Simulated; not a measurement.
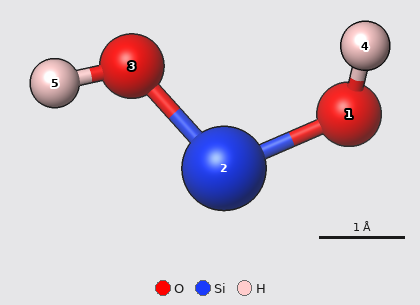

Fig. 1: The starting structure (ball-and-stick view, seen at a tilt; atoms are numbered from 1 in the order of the input). Bond lengths as drawn: H–O 0.96 Å and O–Si 1.63 to 1.64 Å.

# Run report: SiH2O2, geometry relaxation

The run: geometry relaxation of SiH2O2. Method and program: wB97X-V/def2-SVP, RKS.

Figures and captions count atoms from 1; the log counts them from 0 in places.

**Input**
```yaml
crystal:
  periodic: [false, false, false]
  atoms:
    - {symbol: O, position_ang: [-0.887300, 1.032000, -0.626300]}
    - {symbol: Si, position_ang: [0.382900, 0.026200, -0.446500]}
    - {symbol: O, position_ang: [0.346300, -0.560700, 1.083400]}
    - {symbol: H, position_ang: [-1.051600, 1.658800, 0.081100]}
    - {symbol: H, position_ang: [1.092300, -1.086600, 1.378500]}
basis:
  gaussian:
    orbitals: def2-SVP
hamiltonian:
  xc: {name: wB97X-V}
relax: {}
```

Launched with:
```bash
dft run run.yaml --threads 1 --pin off --max-ram 3480MiB --events-out events.jsonl --progress --plain --runs-dir runs
```

**Output**
```
The last accepted step is kept in runs//last_step.txt (removed where the run ends without a failure and the disk answers)
Functional definition: wB97X-V
  name "wB97X-V"
  parameter omega = 0.3/bohr
  parameter cx = 0.167
  parameter cx1 = 0.603
  parameter cx2 = 1.194
  parameter css0 = 0.556
  parameter css1 = -0.257
  parameter cos0 = 1.219
  parameter cos1 = -1.850
  parameter b = 6.0
  parameter c = 0.01
  exchange = spin_sum(e_x_unif_sr(omega)*poly(b97_u_x, 1 - cx, cx1, cx2)) + cx*exact_x_sr(omega) + exact_x_lr(omega)
  correlation = spin_sum(e_c_pw_same_spin*poly(b97_u_same, css0, css1))
      + integral(e_c_pw_opposite_spin*poly(b97_u_opposite, cos0, cos1)) + vv10(b, c)
564 factors; integrals over basis functions are off by at most 3.3e-4 eV
189 factors; integrals over basis functions are off by at most 5.9e-7 eV
mean field evaluation 1: about -11991.0112 eV, gradient 5.7e1 eV
mean field evaluation 2: about -11990.0879 eV, gradient 6.3e1 eV
mean field evaluation 4: about -11996.8174 eV, gradient 7.0e-1 eV
mean field evaluation 8: about -11996.8191 eV, gradient 1.7e-2 eV
mean field -11996.81911585 eV, -440.8749707715 hartree, gradient 1.7e-5 eV, S^2 0.000000; 0 other end points of the search recorded, 0 dependent functions left out
the calculation of the forces begins
reference -11996.81911450 eV, -440.8749707217 hartree; 16, 16 occupied and 40, 40 virtual orbitals, 564 factors
relax step   1: F+E_penalty+E_count = -11996.81911585 eV  Δ(F+E_penalty+E_count) = +0.000e0 eV  max|allowed force component| = 1.573e0 eV/Å  Δτ_max = 0.0000 Å  (25 SCF iters, accepted)
these checks for a lower state are left out or cut short: starts, cluster_reference, orbital_swaps, neighbouring_geometries, increment
564 factors; integrals over basis functions are off by at most 3.8e-4 eV
189 factors; integrals over basis functions are off by at most 6.3e-7 eV
mean field evaluation 16: about -11996.5156 eV, gradient 1.3e1 eV
mean field -11997.01543809 eV, -440.8821854808 hartree, gradient 2.4e-5 eV, S^2 0.000000; 0 other end points of the search recorded, 0 dependent functions left out
the calculation of the forces begins
reference -11997.01543674 eV, -440.8821854312 hartree; 16, 16 occupied and 40, 40 virtual orbitals, 564 factors
relax step   2: F+E_penalty+E_count = -11997.01543809 eV  Δ(F+E_penalty+E_count) = -1.963e-1 eV  max|allowed force component| = 1.174e0 eV/Å  Δτ_max = 0.1403 Å  (31 SCF iters, accepted)
these checks for a lower state are left out or cut short: starts, cluster_reference, orbital_swaps, neighbouring_geometries, increment
564 factors; integrals over basis functions are off by at most 4.8e-4 eV
189 factors; integrals over basis functions are off by at most 6.4e-7 eV
mean field -11996.93691858 eV, -440.8792999419 hartree, gradient 1.5e-5 eV, S^2 0.000000; 0 other end points of the search recorded, 0 dependent functions left out
the calculation of the forces begins
reference -11996.93691724 eV, -440.8792998927 hartree; 16, 16 occupied and 40, 40 virtual orbitals, 564 factors
relax step   3: F+E_penalty+E_count = -11996.93691858 eV  Δ(F+E_penalty+E_count) = +7.852e-2 eV  max|allowed force component| = 2.516e0 eV/Å  Δτ_max = 0.1951 Å  (31 SCF iters, rejected (line search))
these checks for a lower state are left out or cut short: starts, cluster_reference, orbital_swaps, neighbouring_geometries, increment
564 factors; integrals over basis functions are off by at most 3.8e-4 eV
189 factors; integrals over basis functions are off by at most 5.9e-7 eV
mean field evaluation 32: about -11997.0719 eV, gradient 6.8e-4 eV
mean field -11997.07185084 eV, -440.8842586109 hartree, gradient 2.1e-5 eV, S^2 0.000000; 0 other end points of the search recorded, 0 dependent functions left out
the calculation of the forces begins
reference -11997.07184949 eV, -440.8842585614 hartree; 16, 16 occupied and 40, 40 virtual orbitals, 564 factors
relax step   4: F+E_penalty+E_count = -11997.07185084 eV  Δ(F+E_penalty+E_count) = -5.641e-2 eV  max|allowed force component| = 3.910e-1 eV/Å  Δτ_max = 0.0974 Å  (30 SCF iters, accepted)
these checks for a lower state are left out or cut short: starts, cluster_reference, orbital_swaps, neighbouring_geometries, increment
564 factors; integrals over basis functions are off by at most 4.2e-4 eV
189 factors; integrals over basis functions are off by at most 6.8e-7 eV
mean field -11997.09054077 eV, -440.8849454533 hartree, gradient 1.9e-5 eV, S^2 0.000000; 0 other end points of the search recorded, 0 dependent functions left out
the calculation of the forces begins
reference -11997.09053943 eV, -440.8849454040 hartree; 16, 16 occupied and 40, 40 virtual orbitals, 564 factors
relax step   5: F+E_penalty+E_count = -11997.09054077 eV  Δ(F+E_penalty+E_count) = -1.869e-2 eV  max|allowed force component| = 5.498e-1 eV/Å  Δτ_max = 0.0975 Å  (29 SCF iters, accepted)
these checks for a lower state are left out or cut short: starts, cluster_reference, orbital_swaps, neighbouring_geometries, increment
564 factors; integrals over basis functions are off by at most 4.2e-4 eV
189 factors; integrals over basis functions are off by at most 6.4e-7 eV
mean field -11997.05836387 eV, -440.8837629739 hartree, gradient 1.7e-5 eV, S^2 0.000000; 0 other end points of the search recorded, 0 dependent functions left out
the calculation of the forces begins
reference -11997.05836253 eV, -440.8837629247 hartree; 16, 16 occupied and 40, 40 virtual orbitals, 564 factors
relax step   6: F+E_penalty+E_count = -11997.05836387 eV  Δ(F+E_penalty+E_count) = +3.218e-2 eV  max|allowed force component| = 2.866e-1 eV/Å  Δτ_max = 0.1155 Å  (32 SCF iters, rejected (line search))
these checks for a lower state are left out or cut short: starts, cluster_reference, orbital_swaps, neighbouring_geometries, increment
564 factors; integrals over basis functions are off by at most 4.3e-4 eV
189 factors; integrals over basis functions are off by at most 6.6e-7 eV
mean field -11997.10009533 eV, -440.8852965769 hartree, gradient 1.3e-5 eV, S^2 0.000000; 0 other end points of the search recorded, 0 dependent functions left out
the calculation of the forces begins
reference -11997.10009399 eV, -440.8852965277 hartree; 16, 16 occupied and 40, 40 virtual orbitals, 564 factors
relax step   7: F+E_penalty+E_count = -11997.10009533 eV  Δ(F+E_penalty+E_count) = -9.555e-3 eV  max|allowed force component| = 4.923e-2 eV/Å  Δτ_max = 0.0223 Å  (27 SCF iters, accepted)
these checks for a lower state are left out or cut short: starts, cluster_reference, orbital_swaps, neighbouring_geometries, increment
564 factors; integrals over basis functions are off by at most 4.3e-4 eV
189 factors; integrals over basis functions are off by at most 6.6e-7 eV
mean field -11997.10038467 eV, -440.8853072101 hartree, gradient 1.3e-5 eV, S^2 0.000000; 0 other end points of the search recorded, 0 dependent functions left out
the calculation of the forces begins
reference -11997.10038334 eV, -440.8853071609 hartree; 16, 16 occupied and 40, 40 virtual orbitals, 564 factors
relax step   8: F+E_penalty+E_count = -11997.10038467 eV  Δ(F+E_penalty+E_count) = -2.893e-4 eV  max|allowed force component| = 1.838e-2 eV/Å  Δτ_max = 0.0055 Å  (27 SCF iters, accepted)
these checks for a lower state are left out or cut short: starts, cluster_reference, orbital_swaps, neighbouring_geometries, increment
564 factors; integrals over basis functions are off by at most 4.3e-4 eV
189 factors; integrals over basis functions are off by at most 6.6e-7 eV
mean field -11997.10045792 eV, -440.8853099019 hartree, gradient 1.8e-5 eV, S^2 0.000000; 0 other end points of the search recorded, 0 dependent functions left out
the calculation of the forces begins
reference -11997.10045658 eV, -440.8853098527 hartree; 16, 16 occupied and 40, 40 virtual orbitals, 564 factors
relax step   9: F+E_penalty+E_count = -11997.10045792 eV  Δ(F+E_penalty+E_count) = -7.325e-5 eV  max|allowed force component| = 5.721e-3 eV/Å  Δτ_max = 0.0034 Å  (23 SCF iters, accepted)
564 factors; integrals over basis functions are off by at most 4.3e-4 eV
189 factors; integrals over basis functions are off by at most 6.6e-7 eV
mean field evaluation 64: about -11997.1012 eV, gradient 2.0e-2 eV
```

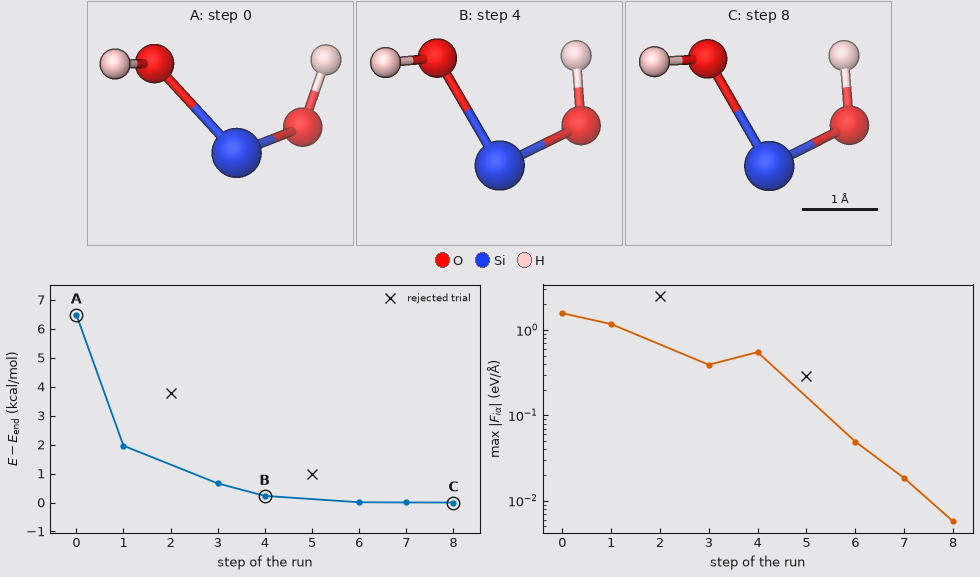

Fig. 2: Frames of the relaxation (ball-and-stick view, seen at a tilt) above the curves, on which the letters mark them (the first geometry is step 0 here and step 1 in the log).

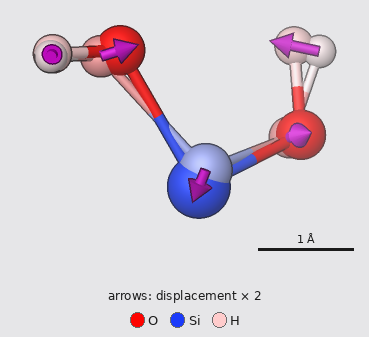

Fig. 3: Start (faint) and end (solid) with the displacements as pink arrows, magnified 2 times (ball-and-stick view, seen at a tilt). The two geometries are laid on each other by the best rigid fit. The energy falls by 6.49 kcal/mol in 8 geometry steps. The largest force component goes from 1.6 to 0.0057 eV/Å. The line search rejected the trial steps at points 2, 5 (counted from 0) and went back. The largest move after the best rigid fit is that of H4, 0.27 Å. By element the largest moves are H 0.27 Å, O 0.21 Å, Si 0.19 Å. Distances before and after: Si2–O3 1.639 → 1.679 Å, O1–Si2 1.630 → 1.661 Å, O1–H4 0.959 → 0.969 Å, O3–H5 0.959 → 0.965 Å. Among the angles that change: O1–Si2–O3 107.8° → 98.4°. (Atoms are counted from 1 in the order of the input.)

```
mean field -11997.10045792 eV, -440.8853099019 hartree, gradient 1.8e-5 eV, S^2 0.000000; 1 other end points of the search recorded, 0 dependent functions left out
the calculation of the forces begins
reference -11997.10045658 eV, -440.8853098527 hartree; 16, 16 occupied and 40, 40 virtual orbitals, 564 factors
Total energy: -11997.10045658 eV, -440.8853098527 hartree
Atom 0 at    -0.740875     1.142809    -0.627435 Å, force    -0.004033     0.004768    -0.001726 eV/Å
Atom 1 at     0.352505    -0.107018    -0.588323 Å, force    -0.001261     0.001843    -0.003168 eV/Å
Atom 2 at     0.387704    -0.348949     1.073106 Å, force     0.000185    -0.000154    -0.000175 eV/Å
Atom 3 at    -1.088153     1.434265     0.228556 Å, force     0.003619    -0.004031    -0.000651 eV/Å
Atom 4 at     0.971419    -1.051408     1.384297 Å, force     0.001489    -0.002426     0.005721 eV/Å
Dipole moment:     0.107076    -0.165593     0.359461 e Å
```

**Trajectory as extended XYZ (Å, eV, eV/Å), 9 frames, from step=1 to step=9**
```
5
Properties=species:S:1:pos:R:3:forces:R:3 step=1 energy=-11996.81912
O    -0.8873    1.0320   -0.6263   -0.4358   0.5644   0.1361
Si    0.3829    0.0262   -0.4465    1.3928  -0.9132  -1.5726
O     0.3463   -0.5607    1.0834   -0.6420   0.3444   1.0888
H    -1.0516    1.6588    0.0811   -0.5250   0.1988   0.3877
H     1.0923   -1.0866    1.3785    0.2101  -0.1944  -0.0401
5
Properties=species:S:1:pos:R:3:forces:R:3 step=2 energy=-11997.01544
O    -0.8201    1.0811   -0.6521   -0.2455   0.8704   1.1735
Si    0.3822   -0.0439   -0.5236    0.3856  -0.5148  -0.6704
O     0.3637   -0.4403    1.0932    0.1332  -0.0350   0.5050
H    -1.0782    1.5585    0.1756    0.0304  -0.6110  -0.8373
H     1.0349   -1.0857    1.3771   -0.3037   0.2904  -0.1709
5
Properties=species:S:1:pos:R:3:forces:R:3 step=3 energy=-11996.93692 accepted=F
O    -0.6931    1.1887   -0.6563   -0.8322  -0.2239   2.4381
Si    0.3398   -0.1513   -0.6072   -0.4931   0.8266   0.7096
O     0.4004   -0.3016    1.0913    0.5405  -0.8383  -0.4785
H    -1.1264    1.3932    0.2672    1.3248  -0.4851  -2.5161
H     0.9620   -1.0593    1.3752   -0.5400   0.7207  -0.1530
5
Properties=species:S:1:pos:R:3:forces:R:3 step=4 energy=-11997.07185
O    -0.7512    1.1485   -0.6385    0.1153  -0.1287   0.3644
Si    0.3495   -0.1051   -0.5659   -0.0726   0.1030  -0.1953
O     0.3237   -0.4461    1.0761    0.3280   0.0339   0.1813
H    -1.0864    1.4891    0.2091    0.0204  -0.1344  -0.2023
H     1.0470   -1.0168    1.3894   -0.3910   0.1262  -0.1481
5
Properties=species:S:1:pos:R:3:forces:R:3 step=5 energy=-11997.09054
O    -0.7379    1.1489   -0.6334    0.0081  -0.0687   0.2361
Si    0.3513   -0.1122   -0.5796   -0.1337   0.1566   0.1099
O     0.3687   -0.3603    1.0865    0.5498  -0.5264   0.0634
H    -1.0971    1.4486    0.2208    0.1115  -0.0973  -0.2282
H     0.9976   -1.0554    1.3760   -0.5356   0.5359  -0.1811
5
Properties=species:S:1:pos:R:3:forces:R:3 step=6 energy=-11997.05836 accepted=F
O    -0.8193    1.0675   -0.6246    0.2866   0.2400  -0.1075
Si    0.4035   -0.0568   -0.5739   -0.1854  -0.1719   0.0303
O     0.4121   -0.3388    1.0827   -0.0075  -0.0494  -0.0376
H    -1.0551    1.4900    0.2126   -0.1854  -0.1235   0.0937
H     0.9414   -1.0923    1.3734    0.0917   0.1048   0.0210
5
Properties=species:S:1:pos:R:3:forces:R:3 step=7 energy=-11997.10009
O    -0.7413    1.1436   -0.6305   -0.0182   0.0155   0.0492
Si    0.3510   -0.1057   -0.5823    0.0363  -0.0383  -0.0289
O     0.3873   -0.3503    1.0793    0.0047  -0.0005  -0.0225
H    -1.0899    1.4370    0.2245   -0.0044   0.0053  -0.0108
H     0.9755   -1.0548    1.3792   -0.0184   0.0180   0.0129
5
Properties=species:S:1:pos:R:3:forces:R:3 step=8 energy=-11997.10038
O    -0.7404    1.1423   -0.6269    0.0009   0.0004  -0.0167
Si    0.3529   -0.1078   -0.5869   -0.0157   0.0176   0.0049
O     0.3874   -0.3491    1.0748    0.0171  -0.0184  -0.0041
H    -1.0900    1.4366    0.2270    0.0067  -0.0081   0.0057
H     0.9727   -1.0523    1.3822   -0.0090   0.0084   0.0101
5
Properties=species:S:1:pos:R:3:forces:R:3 step=9 energy=-11997.10046
O    -0.7409    1.1428   -0.6274   -0.0040   0.0048  -0.0017
Si    0.3525   -0.1070   -0.5883   -0.0013   0.0018  -0.0032
O     0.3877   -0.3489    1.0731    0.0002  -0.0002  -0.0002
H    -1.0882    1.4343    0.2286    0.0036  -0.0040  -0.0007
H     0.9714   -1.0514    1.3843    0.0015  -0.0024   0.0057
```

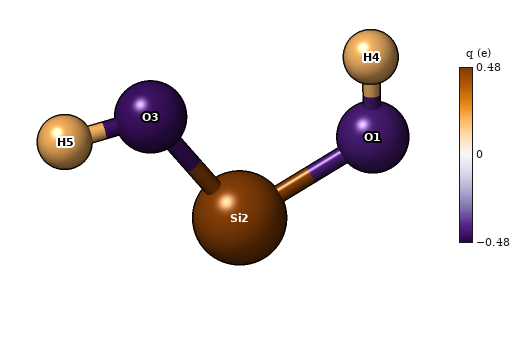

Fig. 4: Mulliken charges, as the colour of each atom (ball-and-stick view, seen at an oblique angle; atoms are numbered from 1 in the order of the input). By element: O −0.43 to −0.41, Si +0.46 and H +0.19 e.

**Results in brief**

```tsv
quantity	value
outcome	converged
total energy	−440.885310 hartree
basis functions	56
largest force	0.006 eV/Å
SCF solution under orbital rotations	stable
dipole moment	1.97 D
hardware	1 thread of AMD EPYC (Zen 5), 32 GiB of memory available, shared host
wall time	13 s
peak memory	0.16 GiB
```
